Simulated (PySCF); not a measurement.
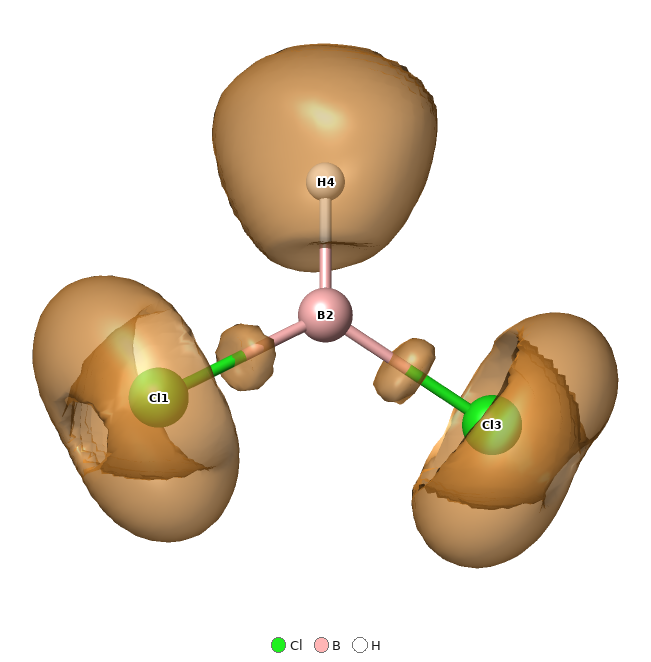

The picture shows: BCl2H (BHCl2). Isosurface of the electron localisation function at 0.85 (orange), seen at a tilt. Core shells and regions of very low density are left out.

Geometry: PBE0-D3(BJ)/def2-TZVP.

The calculation used PySCF, PBE0/aug-cc-pVTZ, SCF density, gas phase.

> Where are the electrons localised?

At this value the surface marks out two regions between bonded B–Cl atoms (shared pairs), one region around a hydrogen nucleus and two rings or bowls of non-bonding electrons around Cl.

Values along some short contacts:
B–Cl (1.73 Å): the ELF peaks at about 0.90 between the atoms; a polar covalent bond. B–H (1.19 Å): the ELF climbs to about 1 towards the hydrogen, as it does in any bond to H; an ordinary covalent bond to hydrogen.

Time and hardware: the TDDFT PBE0/aug-cc-pVTZ run behind this (4 atoms in its input) needed 16 s of wall time on one thread of Arm Neoverse N1, with a peak memory of 0.6 GiB. The host was shared with other jobs.
